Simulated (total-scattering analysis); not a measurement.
# Neighbours and bond angles in liquid C

Liquid C at 5000 K, in a periodic box of 64 atoms; ab initio molecular dynamics, DFT, PBE, plane waves, PAW, Langevin thermostat, no spin, fixed volume, run in the unnamed code. The density is 2.00 g/cm³, the mean pressure 5.5 GPa. All curves are averages over 0.9 ps. That is long enough for bond lengths and angles, too short for slow changes of the network. It starts from the last frame of a classical run.

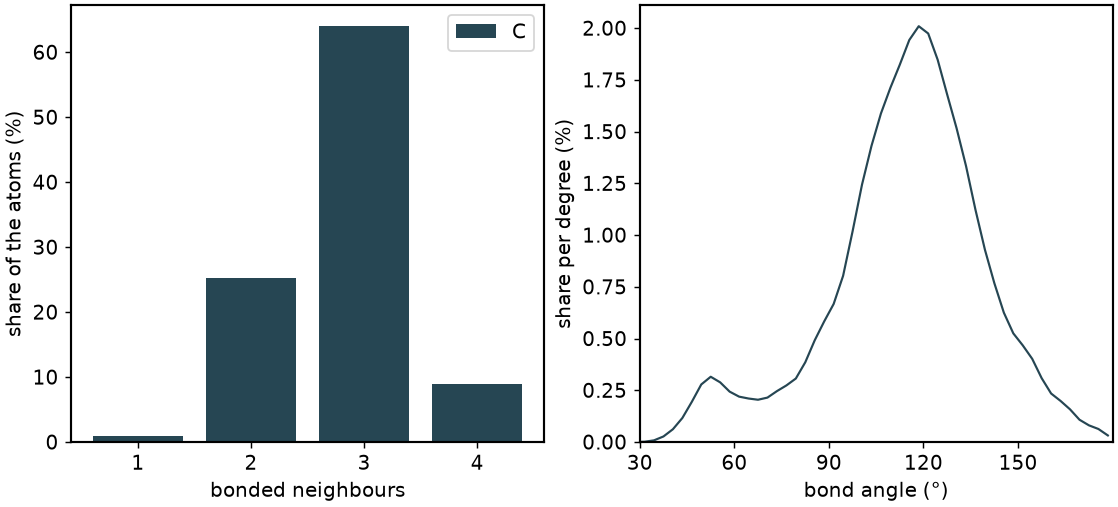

Two atoms count as bonded up to 1.96 Å for C–C, the first minimum of their pair function. 64 % of the C atoms have three neighbours (2.83 on average). The angles between two bonds at an atom cluster around 52° and 119°.

Unless a measurement is named, the values are calculated.

Cost of the run (unnamed code, dynamics stopped short of 1939 steps, PBE, C, 64 atoms, k-mesh 1×1×1, cutoff 420 eV): 74 min of wall time on 4 threads of Arm Neoverse V1, shared host.
